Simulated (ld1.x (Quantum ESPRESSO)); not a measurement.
**A PAW potential for Cu, from input to tests**

Task: generate the file, and judge it by its errors in other configurations, its logarithmic derivatives, its ghosts and its cutoff.

Program: ld1.x (Quantum ESPRESSO) 7.5. Reference atom: LDA (PZ), scalar-relativistic, spherical and spin-unpolarised. All values are calculated.

## (1) The atom and the settings

The settings as typed:

* element: copper (Cu, Z = 29)
* type: PAW
* frozen core: [Ar]
* valence charge: 11
* reference configuration: 3d10 4s0 4p0 (charge +1)
* partial waves: 4s (bound, empty): rcut 1.25, rcutus 1.50 bohr; 4s channel at -0.2 Ry: rcut 1.25, rcutus 1.50 bohr; 4p (bound, empty): rcut 2.50, rcutus 2.90 bohr; 4p channel at 4 Ry: rcut 2.50, rcutus 2.90 bohr; 3d (bound): rcut 0.85, rcutus 0.95 bohr; 3d channel at -0.5 Ry: rcut 0.85, rcutus 0.95 bohr
* local potential: all-electron potential smoothed inside 1.50 bohr (lloc = -1)
* core correction: Bessel-smoothed model core, default radius (core density twice the valence density)
* augmentation charge: BESSEL, radius 0.90 bohr

An earlier all-electron run gives the scale for the radii.

All-electron outer shells of the reference configuration (LDA (PZ), scalar-relativistic, ld1.x):

```tsv
shell	level (eV)	outermost node (bohr)	outermost maximum (bohr)
3s	-122.84	0.29	0.61
3p	-80.75	0.26	0.62
3d	-14.01	–	0.60
4s	-12.16	0.89	2.11
4p	-6.63	0.97	2.74
```

## (2) Generating the potential

Cu.in reads:

```
 &input
   title='Cu', zed=29., rel=1, dft='PZ', iswitch=3,
   config='[Ar] 3d10 4s0 4p0',
   nld=3, rlderiv=3.15, eminld=-3.0, emaxld=5.0, deld=0.02
 /
 &inputp
   pseudotype=3, lpaw=.true., tm=.true., lloc=-1, rcloc=1.50,
   nlcc=.true., new_core_ps=.true.,
   which_augfun='BESSEL', rmatch_augfun=0.90,
   file_pseudopw='Cu.UPF', file_wfcaegen='ae.wfc', file_wfcncgen='nc.wfc', file_beta='beta', file_chi='chi', file_wfcusgen='us.wfc'
 /
6
4S  1  0   0.00   0.00  1.25  1.50  0.0
4S  1  0   0.00  -0.20  1.25  1.50  0.0
4P  2  1   0.00   0.00  2.50  2.90  0.0
4P  2  1   0.00   4.00  2.50  2.90  0.0
3D  3  2  10.00   0.00  0.85  0.95  0.0
3D  3  2   0.00  -0.50  0.85  0.95  0.0
 &test
   configts(1)='3d10 4s0 4p0'
 /
```

The run is started by

```sh
$ ld1.x < Cu.in > Cu.out
```

The output, Cu.out (without the banner and most projector matrices):

```text
     Program LD1 v.7.5
     --------------------------- All-electron run ----------------------------

     Cu
     scalar relativistic calculation

     atomic number is 29.00
     dft =PZ   lsd =0 sic =0 latt =0  beta=0.20 tr2=1.0E-14
     Exchange-correlation= PZ
                           (   1   1   0   0   0   0   0)
     mesh =1199 r(mesh) = 100.25372 a.u. xmin = -7.00 dx = 0.01250
     1 Ry =  13.60569312 eV, c = 137.03599908

     n l     nl                  e(Ry)          e(Ha)          e(eV)
     1 0     1S 1( 2.00)      -649.8806      -324.9403     -8842.0764
     2 0     2S 1( 2.00)       -78.5580       -39.2790     -1068.8357
     2 1     2P 1( 6.00)       -67.9784       -33.9892      -924.8939
     3 0     3S 1( 2.00)        -9.0283        -4.5141      -122.8362
     3 1     3P 1( 6.00)        -5.9348        -2.9674       -80.7473
     3 2     3D 1(10.00)        -1.0295        -0.5147       -14.0067
     4 0     4S 1( 0.00)        -0.8936        -0.4468       -12.1583
     4 1     4P 1( 0.00)        -0.4875        -0.2437        -6.6326

     final scf error:  2.1E-15 reached in  29 iterations

     Etot =   -3303.898252 Ry,   -1651.949126 Ha,  -44951.825730 eV

     Ekin =    3351.688052 Ry,    1675.844026 Ha,   45602.039075 eV
     Encl =   -7943.289819 Ry,   -3971.644909 Ha, -108073.963663 eV
     Eh   =    1417.166826 Ry,     708.583413 Ha,   19281.536944 eV
     Exc  =    -129.463311 Ry,     -64.731656 Ha,   -1761.438086 eV

     normalization and overlap integrals

     s(1S/1S) =  1.000000  <r> =   0.0522  <r2> =    0.0037  r(max) =   0.0341
     s(2S/2S) =  1.000000  <r> =   0.2356  <r2> =    0.0655  r(max) =   0.1960
     s(2P/2P) =  1.000000  <r> =   0.2066  <r2> =    0.0524  r(max) =   0.1585
     s(3S/3S) =  1.000000  <r> =   0.7140  <r2> =    0.5902  r(max) =   0.6112
     s(3P/3P) =  1.000000  <r> =   0.7513  <r2> =    0.6691  r(max) =   0.6189
     s(3D/3D) =  1.000000  <r> =   1.0139  <r2> =    1.4171  r(max) =   0.6036
     s(4S/4S) =  1.000000  <r> =   2.5540  <r2> =    7.5110  r(max) =   2.1069
     s(4P/4P) =  1.000000  <r> =   3.3611  <r2> =   13.1631  r(max) =   2.7393

     ------------------------ End of All-electron run ------------------------

     --------------------- Generating PAW atomic setup --------------------

      Generating local potential from pseudized AE potential:
      Matching radius rcloc =   1.5000

      Local pseudo, rcloc= 1.503 Estimated cut-off energy=    10.58 Ry

      Computing core charge for nlcc:

       r > 0.35 : true rho core
      Core charge pseudized with two Bessel functions
      Integrated core pseudo-charge :  13.88
      Wfc-us  4S rcutus= 1.503  Estimated cut-off energy=    52.07 Ry
      Wfc-us  4S rcutus= 1.503  Estimated cut-off energy=    52.74 Ry
      Wfc-us  4P rcutus= 2.880  Estimated cut-off energy=     9.11 Ry
      Wfc-us  4P rcutus= 2.880  Estimated cut-off energy=     9.66 Ry
      Wfc-us  3D rcutus= 0.959  Estimated cut-off energy=   123.87 Ry
      Wfc-us  3D rcutus= 0.959  Estimated cut-off energy=   126.06 Ry

     Required augmentation: BESSEL   radius:    0.900000
     Suggested rho cutoff for augmentation: 122.44 Ry

     Estimated PAW energy = -207.203026 Ryd

     The PAW screened D coefficients
     0.15477     0.13536     0.00000     0.00000     0.00000     0.00000
     0.13536     0.07994     0.00000     0.00000     0.00000     0.00000
     0.00000     0.00000     0.30468     0.39455     0.00000     0.00000
     0.00000     0.00000     0.39455     0.67572     0.00000     0.00000
     0.00000     0.00000     0.00000     0.00000    -5.40690    -3.55878
     0.00000     0.00000     0.00000     0.00000    -3.55878    -2.34213

     The PAW descreened D coefficients (US)
    -3.93155    -5.55867     0.00000     0.00000     0.00000     0.00000
    -5.55867    -7.85681     0.00000     0.00000     0.00000     0.00000
     0.00000     0.00000    -0.80279    -0.71118     0.00000     0.00000
     0.00000     0.00000    -0.71118    -1.11174     0.00000     0.00000
     0.00000     0.00000     0.00000     0.00000    -3.62482    -2.34083
     0.00000     0.00000     0.00000     0.00000    -2.34083    -1.50999

     ------------------- End of pseudopotential generation -------------------

     [... the all-electron block is printed once more ...]


     Computing logarithmic derivative in   3.16285

       Warning: n=1, l=0 expected 0 nodes, found 1
       Setting wfc to zero for this iteration
       (This warning will only be printed once per wavefunction)

       Zero norm: self consistency problem; state:  2 (l=  0, j=0.0)
     Computing logarithmic derivative in   3.16285
     Computing the partial wave expansion
     R is outside the sphere for l=    0 j= 0.00
     R is outside the sphere for l=    0 j= 0.00
     R is outside the sphere for l=    1 j= 0.00
     R is outside the sphere for l=    1 j= 0.00
     R is outside the sphere for l=    2 j= 0.00
     R is outside the sphere for l=    2 j= 0.00

     ---------------------- Testing the pseudopotential ----------------------

     Cu
     scalar relativistic calculation

     atomic number is 29.00   valence charge is 11.00
     dft = SLA  PZ   NOGX NOGC   lsd =0 sic =0 latt =0  beta=0.20 tr2=1.0E-14
     mesh =1199 r(mesh) = 100.25372 xmin = -7.00 dx = 0.01250

     n l     nl             e AE (Ry)        e PS (Ry)    De AE-PS (Ry)
     3 2     3D   1(10.00)       -1.02947       -1.02948        0.00001
     1 0     4S   1( 0.00)       -0.89362       -0.89362        0.00000
     2 1     4P   1( 0.00)       -0.48749       -0.48749        0.00000

     eps = 5.9E-15  iter =  4

     Etot =   -3303.898252 Ry,   -1651.949126 Ha,  -44951.825730 eV
     Etotps =  -207.203051 Ry,    -103.601525 Ha,   -2819.141119 eV

     Ekin =     188.055130 Ry,      94.027565 Ha,    2558.620390 eV
     Encl =    -359.702643 Ry,    -179.851321 Ha,   -4894.003772 eV
     Ehrt =      93.907759 Ry,      46.953879 Ha,    1277.680148 eV
     Ecxc =    -129.463297 Ry,     -64.731648 Ha,   -1761.437885 eV
     (Ecc =     -46.986153 Ry,     -23.493077 Ha,    -639.279180 eV)

     ---------------------- End of pseudopotential test ----------------------
```

Wall time 4.5 s (1 thread, shared host). This counts the later configuration tests of the new file too.

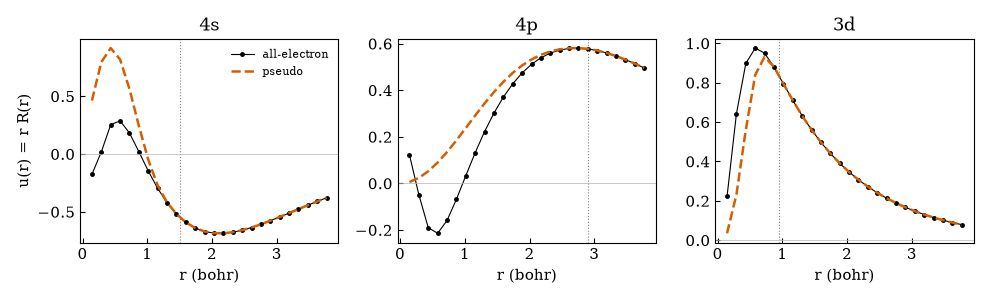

Bound waves of the atom and their pseudo partners (4s, 4p, 3d), with the matching radii dotted. The curves join 26 sampled radii, too few to resolve the innermost nodes.

(Continued in part 2 of 2.)
